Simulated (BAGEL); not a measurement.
# B3LYP/6-31G(d) (density fitting with qzvpp-jkfit, spherical functions) run of C4H4F+ (SMILES FC[c+]1cc1)

What is the energy change on altering one bond length of C4H4F+ at B3LYP/6-31G* (density fitting with qzvpp-jkfit, spherical functions)? 

Program for the calculation: BAGEL 1.2.2.

6 further runs of the same task are left out: 6 that didn't finish. Runs told in other sessions of the task aren't counted.

## (1) The structure to begin with

The species is C4H4F+ (9 atoms), meant as a singlet with charge +1. As SMILES, `FC[c+]1cc1`. Geometry: relaxed at GFN2-xTB. This is one conformer, not always the lowest.

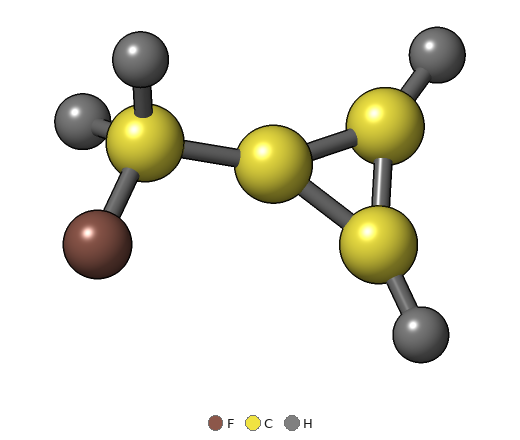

Viewed from a chosen angle; fluorine brown, carbon yellow, hydrogen grey.

## (2) The energy at B3LYP/6-31G(d) (density fitting with qzvpp-jkfit, spherical functions)

dft.json

```json
{ "bagel": [

{
  "title": "molecule",
  "basis": "6-31gs.json",
  "df_basis": "qzvpp-jkfit",
  "angstrom": "true",
  "geometry": [
    { "atom": "F", "xyz": [       0.171670,       2.069350,      -0.675800 ] },
    { "atom": "C", "xyz": [       0.566300,       0.794510,      -0.882190 ] },
    { "atom": "C", "xyz": [      -0.031910,      -0.110430,       0.062150 ] },
    { "atom": "C", "xyz": [      -0.233110,      -1.378260,       0.600920 ] },
    { "atom": "C", "xyz": [      -0.876400,      -0.311270,       1.155860 ] },
    { "atom": "H", "xyz": [       1.669520,       0.754920,      -0.811570 ] },
    { "atom": "H", "xyz": [       0.298440,       0.508720,      -1.916950 ] },
    { "atom": "H", "xyz": [      -0.023350,      -2.427940,       0.579900 ] },
    { "atom": "H", "xyz": [      -1.541150,       0.100410,       1.887700 ] }
  ]
},

{ "title": "ks", "xc_func": "b3lyp", "charge": 1 },

{ "title": "print", "file": "orbitals.molden", "orbitals": "true" }

]}
```

The basis set 6-31G* is read from a file made from the Basis Set Exchange's data (not shown).

The run is started by

```sh
$ BAGEL_NUM_THREADS=1 BAGEL dft.json > dft.out
```

Log:

```text
* using 1 threads per process

  ===============================================================
  ===============================================================

  *** Geometry ***

  { "atom" : "F", "xyz" : [      0.324409,      3.910505,     -1.277077 ] },
  { "atom" : "C", "xyz" : [      1.070152,      1.501406,     -1.667097 ] },
  { "atom" : "C", "xyz" : [     -0.060301,     -0.208682,      0.117446 ] },
  { "atom" : "C", "xyz" : [     -0.440514,     -2.604534,      1.135574 ] },
  { "atom" : "C", "xyz" : [     -1.656156,     -0.588215,      2.184259 ] },
  { "atom" : "H", "xyz" : [      3.154936,      1.426592,     -1.533645 ] },
  { "atom" : "H", "xyz" : [      0.563970,      0.961341,     -3.622510 ] },
  { "atom" : "H", "xyz" : [     -0.044125,     -4.588142,      1.095852 ] },
  { "atom" : "H", "xyz" : [     -2.912351,      0.189747,      3.567236 ] },

  Number of auxiliary basis functions:      449

  Since a DF basis is specified, we compute 2- and 3-index integrals:
    o Being stored without compression. Storage requirement is 0.022 GB

  Number of basis functions:       78
  Number of electrons      :       37

    * METHOD: MOLECULE                             0.33

  *** Kohn-Sham DFT ***

    * Removing 16972 points whose weight is below 1.00e-10
    * Grid points: 117182

  === Nuclear Repulsion ===
   152.4636670660

       - DIIS with orbital gradients will be used.

  === KS iteration (b3lyp / 6-31gs.json) ===
      0       -222.20565802          0.15153396           0.48
      1       -187.30639566          0.18895479           0.46
      2       -172.16827715          0.21187114           0.47
      3       -238.83336350          0.16968004           0.47
      4       -249.85279559          0.07917854           0.47
      5       -254.12208070          0.01929316           0.47
      6       -254.06386772          0.02339665           0.46
      7       -254.27583193          0.00303119           0.46
      8       -254.27882626          0.00119363           0.46
      9       -254.27926470          0.00041453           0.47
     10       -254.27932389          0.00012419           0.47
     11       -254.27932945          0.00002198           0.47
     12       -254.27932963          0.00000590           0.46
     13       -254.27932964          0.00000115           0.47
     14       -254.27932965          0.00000032           0.47
     15       -254.27932965          0.00000021           0.47
     16       -254.27932965          0.00000004           0.47
     17       -254.27932965          0.00000002           0.47
     18       -254.27932965          0.00000001           0.47
     19       -254.27932965          0.00000000           0.46
    * SCF iteration converged.

    * Permanent dipole moment:
           (    0.208825,     1.894436,    -0.683370) a.u.

    * METHOD: KS                                  10.29

    * METHOD: PRINT                                0.02

  ===============================================================
```

Wall time 11 s (1 thread of Arm Neoverse N1, shared host); peak memory 0.42 GiB.

## (3) The distorted shape at the same level

Changes to dft.json since step 2:

```diff
@@ -6,5 +6,5 @@
   "df_basis": "qzvpp-jkfit",
-  "angstrom": "true",
+  "angstrom": true,
   "geometry": [
-    { "atom": "F", "xyz": [       0.171670,       2.069350,      -0.675800 ] },
+    { "atom": "F", "xyz": [       0.053282,       2.451798,      -0.613884 ] },
     { "atom": "C", "xyz": [       0.566300,       0.794510,      -0.882190 ] },
@@ -22,3 +22,3 @@
 
-{ "title": "print", "file": "orbitals.molden", "orbitals": "true" }
+{ "title": "print", "file": "orbitals.molden", "orbitals": true }
```

The basis set 6-31G* is read from a file made from the Basis Set Exchange's data (not shown).

The run is started by

```sh
$ BAGEL_NUM_THREADS=1 BAGEL dft.json > dft.out
```

Log:

```text
* using 1 threads per process

  ===============================================================
  ===============================================================

  *** Geometry ***

  { "atom" : "F", "xyz" : [      0.100688,      4.633227,     -1.160073 ] },
  { "atom" : "C", "xyz" : [      1.070152,      1.501406,     -1.667097 ] },
  { "atom" : "C", "xyz" : [     -0.060301,     -0.208682,      0.117446 ] },
  { "atom" : "C", "xyz" : [     -0.440514,     -2.604534,      1.135574 ] },
  { "atom" : "C", "xyz" : [     -1.656156,     -0.588215,      2.184259 ] },
  { "atom" : "H", "xyz" : [      3.154936,      1.426592,     -1.533645 ] },
  { "atom" : "H", "xyz" : [      0.563970,      0.961341,     -3.622510 ] },
  { "atom" : "H", "xyz" : [     -0.044125,     -4.588142,      1.095852 ] },
  { "atom" : "H", "xyz" : [     -2.912351,      0.189747,      3.567236 ] },

  Number of auxiliary basis functions:      449

  Since a DF basis is specified, we compute 2- and 3-index integrals:
    o Being stored without compression. Storage requirement is 0.022 GB

  Number of basis functions:       78
  Number of electrons      :       37

    * METHOD: MOLECULE                             0.33

  *** Kohn-Sham DFT ***

    * Removing 16405 points whose weight is below 1.00e-10
    * Grid points: 117749

  === Nuclear Repulsion ===
   143.9207686627

       - DIIS with orbital gradients will be used.

  === KS iteration (b3lyp / 6-31gs.json) ===
      0       -223.64100575          0.14818181           0.48
      1       -199.90048493          0.17664939           0.47
      2       -173.89987664          0.18459321           0.47
      3       -221.41555286          0.20951225           0.47
      4       -246.64670489          0.10973531           0.46
      5       -252.23697608          0.05478419           0.46
      6       -254.00127557          0.02184950           0.46
      7       -250.97977239          0.06533064           0.46
      8       -254.14374036          0.01282448           0.46
      9       -254.20443080          0.00607178           0.47
     10       -254.21518307          0.00409830           0.46
     11       -254.22213964          0.00172821           0.46
     12       -254.22289638          0.00117014           0.46
     13       -254.22352500          0.00013276           0.46
     14       -254.22352653          0.00010873           0.46
     15       -254.22352993          0.00006090           0.46
     16       -254.22353101          0.00002864           0.46
     17       -254.22353132          0.00000592           0.46
     18       -254.22353133          0.00000233           0.46
     19       -254.22353133          0.00000154           0.47
     20       -254.22353133          0.00000018           0.46
     21       -254.22353133          0.00000009           0.46
     22       -254.22353133          0.00000007           0.47
     23       -254.22353133          0.00000003           0.46
     24       -254.22353133          0.00000001           0.47
    * SCF iteration converged.

    * Permanent dipole moment:
           (    0.094800,     2.516261,    -0.680267) a.u.

    * METHOD: KS                                  12.49

    * METHOD: PRINT                                0.02

  ===============================================================
```

It took 13 s on 1 thread of Arm Neoverse N1, shared host; peak memory 0.42 GiB.

## (4) Outcome

At B3LYP/6-31G* (density fitting with qzvpp-jkfit, spherical functions):

| quantity | value |
| --- | --- |
| first shape: total energy | -254.27933 Eh |
| first shape: HOMO energy | -14.57 eV |
| first shape: LUMO energy | -7.64 eV |
| first shape: HOMO–LUMO gap | 6.93 eV |
| distorted shape: total energy | -254.22353 Eh |
| distorted shape: HOMO energy | -13.99 eV |
| distorted shape: LUMO energy | -7.88 eV |
| distorted shape: HOMO–LUMO gap | 6.11 eV |
| energy change with the F1–C2 bond stretched from 1.350 to 1.755 Å | 1.518 eV |

With the F1–C2 bond stretched from 1.350 to 1.755 Å the energy rises by 1.52 eV (35 kcal/mol). The first shape isn't relaxed at this level, so the change isn't measured from a minimum.
